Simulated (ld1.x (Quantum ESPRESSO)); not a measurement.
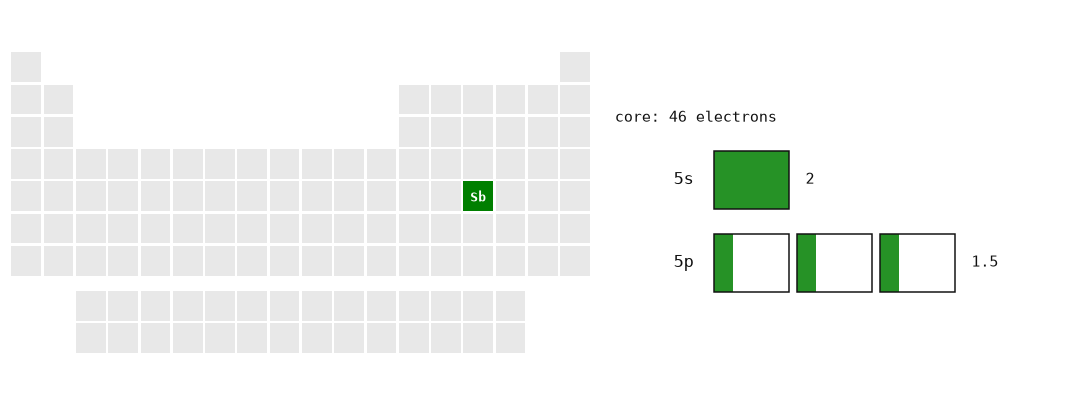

Fig. 1: Left, the place of antimony in the periodic table; right, the valence shells of the reference configuration: a box for each of the 2l + 1 orbitals, shaded by the share of the shell that is filled, with the electron count at the right.

# Pseudopotential generation for Sb (part 1 of 2)

- system: antimony (Sb, Z = 51), core [Kr] 4d10, reference valence 5s2 5p1.5 (an ion of charge +1.5), valence charge 5.
- method: ultrasoft potential, PBE, scalar-relativistic, made with ld1.x (Quantum ESPRESSO) 7.5

Input file:
```
 &input
   title='Sb', zed=51., rel=1, dft='PBE', iswitch=3,
   config='[Kr] 4d10 5s2 5p1.5 5d-2',
   nld=3, rlderiv=2.30, eminld=-4.0, emaxld=5.0, deld=0.02
 /
 &inputp
   pseudotype=3, tm=.true., lloc=-1, rcloc=1.75,
   nlcc=.true.,
   file_pseudopw='Sb.UPF', file_wfcaegen='ae.wfc', file_wfcncgen='nc.wfc', file_beta='beta', file_chi='chi', file_wfcusgen='us.wfc'
 /
6
5S  1  0   2.00   0.00  1.50  2.10  0.0
5S  1  0   0.00  -1.40  1.50  2.10  0.0
5P  2  1   1.50   0.00  1.60  1.85  0.0
5P  2  1   0.00  -0.55  1.60  1.85  0.0
5D  3  2  -2.00   0.20  1.60  1.85  0.0
5D  3  2  -2.00   2.35  1.60  1.85  0.0
 &test
   configts(1)='5s2 5p1.5'
 /
```

Input of the test run:
```
 &input
   title='Sb', zed=51., rel=1, dft='PBE', iswitch=2,
   config='[Kr] 4d10 5s2 5p1.5 5d-2'
 /
 &test
   file_pseudo='Sb.UPF', nconf=8,
   configts(1)='5s2 5p1.5',
   configts(2)='5s2 5p3',
   configts(3)='5s2 5p2',
   configts(4)='5s2 5p1',
   configts(5)='5s0 5p5',
   configts(6)='5s1 5p4',
   configts(7)='5s2 5p2.5',
   configts(8)='5s2 5p3.3'
 /
```

Command:
```bash
ld1.x < Sb.in > Sb.out
```

Log:
```
     Program LD1 v.7.5
     --------------------------- All-electron run ----------------------------

     Sb
     scalar relativistic calculation

     atomic number is 51.00
     dft =PBE   lsd =0 sic =0 latt =0  beta=0.20 tr2=1.0E-14
     Exchange-correlation= PBE
                           (   1   4   3   4   0   0   0)
     mesh =1243 r(mesh) =  98.80758 a.u. xmin = -7.00 dx = 0.01250
     1 Ry =  13.60569312 eV, c = 137.03599908

     n l     nl                  e(Ry)          e(Ha)          e(eV)
     1 0     1S 1( 2.00)     -2228.4271     -1114.2135    -30319.2951
     2 0     2S 1( 2.00)      -339.9357      -169.9679     -4625.0614
     2 1     2P 1( 6.00)      -305.2707      -152.6354     -4153.4197
     3 0     3S 1( 2.00)       -67.4362       -33.7181      -917.5162
     3 1     3P 1( 6.00)       -56.1372       -28.0686      -763.7852
     4 0     4S 1( 2.00)       -11.9190        -5.9595      -162.1659
     4 1     4P 1( 6.00)        -8.4607        -4.2304      -115.1137
     3 2     3D 1(10.00)       -38.8995       -19.4498      -529.2552
     4 2     4D 1(10.00)        -3.4387        -1.7193       -46.7856
     5 0     5S 1( 2.00)        -1.8320        -0.9160       -24.9261
     5 1     5P 1( 1.50)        -1.1715        -0.5858       -15.9395

     final scf error:  2.8E-15 reached in  23 iterations

     Etot =  -12961.784308 Ry,   -6480.892154 Ha, -176354.059627 eV

     Ekin =   13556.978737 Ry,    6778.489369 Ha,  184452.092376 eV
     Encl =  -31301.185972 Ry,  -15650.592986 Ha, -425874.330727 eV
     Eh   =    5121.900573 Ry,    2560.950287 Ha,   69687.007405 eV
     Exc  =    -339.477646 Ry,    -169.738823 Ha,   -4618.828680 eV

     normalization and overlap integrals

     s(1S/1S) =  1.000000  <r> =   0.0284  <r2> =    0.0011  r(max) =   0.0184
     s(2S/2S) =  1.000000  <r> =   0.1226  <r2> =    0.0177  r(max) =   0.1034
     s(2P/2P) =  1.000000  <r> =   0.1071  <r2> =    0.0140  r(max) =   0.0826
     s(3S/3S) =  1.000000  <r> =   0.3305  <r2> =    0.1249  r(max) =   0.2991
     s(3P/3P) =  1.000000  <r> =   0.3288  <r2> =    0.1254  r(max) =   0.2918
     s(4S/4S) =  1.000000  <r> =   0.7907  <r2> =    0.7071  r(max) =   0.7266
     s(4P/4P) =  1.000000  <r> =   0.8521  <r2> =    0.8288  r(max) =   0.7639
     s(3D/3D) =  1.000000  <r> =   0.3054  <r2> =    0.1106  r(max) =   0.2449
     s(4D/4D) =  1.000000  <r> =   1.0268  <r2> =    1.2438  r(max) =   0.8442
     s(5S/5S) =  1.000000  <r> =   2.1231  <r2> =    5.0849  r(max) =   1.8555
     s(5P/5P) =  1.000000  <r> =   2.5783  <r2> =    7.5498  r(max) =   2.2104

     ------------------------ End of All-electron run ------------------------

     --------------------- Generating US pseudopotential ---------------------

      Generating local potential from pseudized AE potential:
      Matching radius rcloc =   1.7500

      Local pseudo, rcloc= 1.765 Estimated cut-off energy=     7.64 Ry

      Computing core charge for nlcc:

       r > 1.64 : true rho core
       r < 1.64 : rho core = a sin(br)/r    a=   4.47  b=   1.65

      Integrated core pseudo-charge :   5.66

      Wfc   5S  rcut= 1.482  Using Troullier-Martins method
      Wfc-us  5S rcutus= 2.103  Estimated cut-off energy=    10.59 Ry

      Wfc   5S  rcut= 1.482  Using Troullier-Martins method
      Wfc-us  5S rcutus= 2.103  Estimated cut-off energy=    11.35 Ry

      Wfc   5P  rcut= 1.597  Using Troullier-Martins method
      Wfc-us  5P rcutus= 1.856  Estimated cut-off energy=    20.71 Ry

      Wfc   5P  rcut= 1.597  Using Troullier-Martins method
      Wfc-us  5P rcutus= 1.856  Estimated cut-off energy=    21.42 Ry

      Wfc   5D  rcut= 1.597  Using Troullier-Martins method
      Wfc-us  5D rcutus= 1.856  Estimated cut-off energy=    29.14 Ry

      Wfc   5D  rcut= 1.597  Using Troullier-Martins method
      Wfc-us  5D rcutus= 1.856  Estimated cut-off energy=    31.74 Ry

     ------------------- End of pseudopotential generation -------------------

     --------------------------- All-electron run ----------------------------

     Sb
     scalar relativistic calculation

     atomic number is 51.00
     dft =PBE   lsd =0 sic =0 latt =0  beta=0.20 tr2=1.0E-14
     Exchange-correlation= PBE
                           (   1   4   3   4   0   0   0)
     mesh =1243 r(mesh) =  98.80758 a.u. xmin = -7.00 dx = 0.01250
     1 Ry =  13.60569312 eV, c = 137.03599908

     n l     nl                  e(Ry)          e(Ha)          e(eV)
     1 0     1S 1( 2.00)     -2228.4271     -1114.2135    -30319.2951
     2 0     2S 1( 2.00)      -339.9357      -169.9679     -4625.0614
     2 1     2P 1( 6.00)      -305.2707      -152.6354     -4153.4197
     3 0     3S 1( 2.00)       -67.4362       -33.7181      -917.5162
     3 1     3P 1( 6.00)       -56.1372       -28.0686      -763.7852
     4 0     4S 1( 2.00)       -11.9190        -5.9595      -162.1659
     4 1     4P 1( 6.00)        -8.4607        -4.2304      -115.1137
     3 2     3D 1(10.00)       -38.8995       -19.4498      -529.2552
     4 2     4D 1(10.00)        -3.4387        -1.7193       -46.7856
     5 0     5S 1( 2.00)        -1.8320        -0.9160       -24.9261
     5 1     5P 1( 1.50)        -1.1715        -0.5858       -15.9395

     final scf error:  2.8E-15 reached in  23 iterations

     Etot =  -12961.784308 Ry,   -6480.892154 Ha, -176354.059627 eV

     Ekin =   13556.978737 Ry,    6778.489369 Ha,  184452.092376 eV
     Encl =  -31301.185972 Ry,  -15650.592986 Ha, -425874.330727 eV
     Eh   =    5121.900573 Ry,    2560.950287 Ha,   69687.007405 eV
     Exc  =    -339.477646 Ry,    -169.738823 Ha,   -4618.828680 eV

     normalization and overlap integrals

     s(1S/1S) =  1.000000  <r> =   0.0284  <r2> =    0.0011  r(max) =   0.0184
     s(2S/2S) =  1.000000  <r> =   0.1226  <r2> =    0.0177  r(max) =   0.1034
     s(2P/2P) =  1.000000  <r> =   0.1071  <r2> =    0.0140  r(max) =   0.0826
     s(3S/3S) =  1.000000  <r> =   0.3305  <r2> =    0.1249  r(max) =   0.2991
     s(3P/3P) =  1.000000  <r> =   0.3288  <r2> =    0.1254  r(max) =   0.2918
     s(4S/4S) =  1.000000  <r> =   0.7907  <r2> =    0.7071  r(max) =   0.7266
     s(4P/4P) =  1.000000  <r> =   0.8521  <r2> =    0.8288  r(max) =   0.7639
     s(3D/3D) =  1.000000  <r> =   0.3054  <r2> =    0.1106  r(max) =   0.2449
     s(4D/4D) =  1.000000  <r> =   1.0268  <r2> =    1.2438  r(max) =   0.8442
     s(5S/5S) =  1.000000  <r> =   2.1231  <r2> =    5.0849  r(max) =   1.8555
     s(5P/5P) =  1.000000  <r> =   2.5783  <r2> =    7.5498  r(max) =   2.2104

     ------------------------ End of All-electron run ------------------------

     Computing logarithmic derivative in   2.30930
     Computing logarithmic derivative in   2.30930
     Computing the partial wave expansion
     R is outside the sphere for l=    0 j= 0.00
     R is outside the sphere for l=    0 j= 0.00
     R is outside the sphere for l=    1 j= 0.00
     R is outside the sphere for l=    1 j= 0.00
     R is outside the sphere for l=    2 j= 0.00
     R is outside the sphere for l=    2 j= 0.00

     ---------------------- Testing the pseudopotential ----------------------

     Sb
     scalar relativistic calculation

     atomic number is 51.00   valence charge is  5.00
     dft =PBE   lsd =0 sic =0 latt =0  beta=0.20 tr2=1.0E-14
     mesh =1243 r(mesh) =  98.80758 xmin = -7.00 dx = 0.01250

     n l     nl             e AE (Ry)        e PS (Ry)    De AE-PS (Ry)
     1 0     5S   1( 2.00)       -1.83204       -1.83204        0.00000
     2 1     5P   1( 1.50)       -1.17153       -1.17153        0.00000

     eps = 2.9E-16  iter =  3

     Etot =  -12961.784308 Ry,   -6480.892154 Ha, -176354.059627 eV
     Etotps =   -15.762738 Ry,      -7.881369 Ha,    -214.462976 eV

     Ekin =       2.587914 Ry,       1.293957 Ha,      35.210363 eV
     Encl =     -17.714511 Ry,      -8.857255 Ha,    -241.018197 eV
     Ehrt =       4.755442 Ry,       2.377721 Ha,      64.701083 eV
     Ecxc =      -8.416681 Ry,      -4.208341 Ha,    -114.514779 eV
     (Ecc =      -5.905298 Ry,      -2.952649 Ha,     -80.345678 eV)
     Epseu=       3.025098 Ry,       1.512549 Ha,      41.158554 eV

     ---------------------- End of pseudopotential test ----------------------
```

Output of the test run (extracts):
```
     ---------------------- Testing the pseudopotential ----------------------

     Sb
     scalar relativistic calculation

     atomic number is 51.00   valence charge is  5.00
     dft =PBE   lsd =0 sic =0 latt =0  beta=0.20 tr2=1.0E-14
     mesh =1243 r(mesh) =  98.80758 xmin = -7.00 dx = 0.01250

     n l     nl             e AE (Ry)        e PS (Ry)    De AE-PS (Ry)
     1 0     5S   1( 2.00)       -1.83204       -1.83204        0.00000
     2 1     5P   1( 1.50)       -1.17153       -1.17153        0.00000

     eps = 2.9E-16  iter =  3

     Etot =  -12961.784308 Ry,   -6480.892154 Ha, -176354.059626 eV
     Etotps =   -15.762738 Ry,      -7.881369 Ha,    -214.462976 eV

     Ekin =       2.587914 Ry,       1.293957 Ha,      35.210363 eV
     Encl =     -17.714511 Ry,      -8.857255 Ha,    -241.018197 eV
     Ehrt =       4.755442 Ry,       2.377721 Ha,      64.701083 eV
     Ecxc =      -8.416681 Ry,      -4.208341 Ha,    -114.514779 eV
     (Ecc =      -5.905298 Ry,      -2.952649 Ha,     -80.345678 eV)
     Epseu=       3.025098 Ry,       1.512549 Ha,      41.158554 eV

     ---------------------- End of pseudopotential test ----------------------

     ---------------------- Testing the pseudopotential ----------------------

     Sb
     scalar relativistic calculation

     atomic number is 51.00   valence charge is  5.00
     dft =PBE   lsd =0 sic =0 latt =0  beta=0.20 tr2=1.0E-14
     mesh =1243 r(mesh) =  98.80758 xmin = -7.00 dx = 0.01250

     n l     nl             e AE (Ry)        e PS (Ry)    De AE-PS (Ry)
     1 0     5S   1( 2.00)       -0.94302       -0.94038       -0.00264
     2 1     5P   1( 3.00)       -0.35484       -0.35397       -0.00087

     eps = 8.2E-16  iter = 15

     Etot =  -12962.908074 Ry,   -6481.454037 Ha, -176369.349231 eV
     Etotps =   -16.885547 Ry,      -8.442773 Ha,    -229.739570 eV
     dEtot_ae =      -1.123765 Ry
     dEtot_ps =      -1.122809 Ry,   Delta E=      -0.000956 Ry

     Ekin =       3.186848 Ry,       1.593424 Ha,      43.359274 eV
     Encl =     -22.773247 Ry,     -11.386624 Ha,    -309.845815 eV
     Ehrt =       8.562359 Ry,       4.281179 Ha,     116.496823 eV
     Ecxc =      -9.158025 Ry,      -4.579012 Ha,    -124.601277 eV
     (Ecc =      -5.905298 Ry,      -2.952649 Ha,     -80.345678 eV)
     Epseu=       3.296519 Ry,       1.648259 Ha,      44.851425 eV

     ---------------------- End of pseudopotential test ----------------------

     ---------------------- Testing the pseudopotential ----------------------

     Sb
     scalar relativistic calculation

     atomic number is 51.00   valence charge is  5.00
     dft =PBE   lsd =0 sic =0 latt =0  beta=0.20 tr2=1.0E-14
     mesh =1243 r(mesh) =  98.80758 xmin = -7.00 dx = 0.01250

     n l     nl             e AE (Ry)        e PS (Ry)    De AE-PS (Ry)
     1 0     5S   1( 2.00)       -1.51689       -1.51525       -0.00165
     2 1     5P   1( 2.00)       -0.88146       -0.88062       -0.00084

     eps = 7.2E-15  iter =  8

     Etot =  -12962.296789 Ry,   -6481.148394 Ha, -176361.032276 eV
     Etotps =   -16.275105 Ry,      -8.137553 Ha,    -221.434090 eV
     dEtot_ae =      -0.512480 Ry
     dEtot_ps =      -0.512367 Ry,   Delta E=      -0.000113 Ry

     Ekin =       2.841640 Ry,       1.420820 Ha,      38.662487 eV
     Encl =     -19.554079 Ry,      -9.777039 Ha,    -266.046793 eV
     Ehrt =       5.968191 Ry,       2.984095 Ha,      81.201375 eV
     Ecxc =      -8.685324 Ry,      -4.342662 Ha,    -118.169859 eV
     (Ecc =      -5.905298 Ry,      -2.952649 Ha,     -80.345678 eV)
     Epseu=       3.154466 Ry,       1.577233 Ha,      42.918701 eV

     ---------------------- End of pseudopotential test ----------------------

     ---------------------- Testing the pseudopotential ----------------------

     Sb
     scalar relativistic calculation

     atomic number is 51.00   valence charge is  5.00
     dft =PBE   lsd =0 sic =0 latt =0  beta=0.20 tr2=1.0E-14
     mesh =1243 r(mesh) =  98.80758 xmin = -7.00 dx = 0.01250

     n l     nl             e AE (Ry)        e PS (Ry)    De AE-PS (Ry)
     1 0     5S   1( 2.00)       -2.16204       -2.16474        0.00270
     2 1     5P   1( 1.00)       -1.47592       -1.47759        0.00167

     eps = 1.3E-16  iter =  7

     Etot =  -12961.123165 Ry,   -6480.561582 Ha, -176345.064312 eV
     Etotps =   -15.101053 Ry,      -7.550526 Ha,    -205.460291 eV
     dEtot_ae =       0.661143 Ry
     dEtot_ps =       0.661685 Ry,   Delta E=      -0.000542 Ry

     Ekin =       2.281708 Ry,       1.140854 Ha,      31.044222 eV
     Encl =     -15.740566 Ry,      -7.870283 Ha,    -214.161316 eV
     Ehrt =       3.638377 Ry,       1.819189 Ha,      49.502646 eV
     Ecxc =      -8.132062 Ry,      -4.066031 Ha,    -110.642347 eV
     (Ecc =      -5.905298 Ry,      -2.952649 Ha,     -80.345678 eV)
     Epseu=       2.851490 Ry,       1.425745 Ha,      38.796504 eV

     ---------------------- End of pseudopotential test ----------------------
```

(Continued in part 2.) Outcome of the run: generated, with a ghost state.

Run time: the run behind this took 3.5 s (wall time) on one thread (processor not recorded).
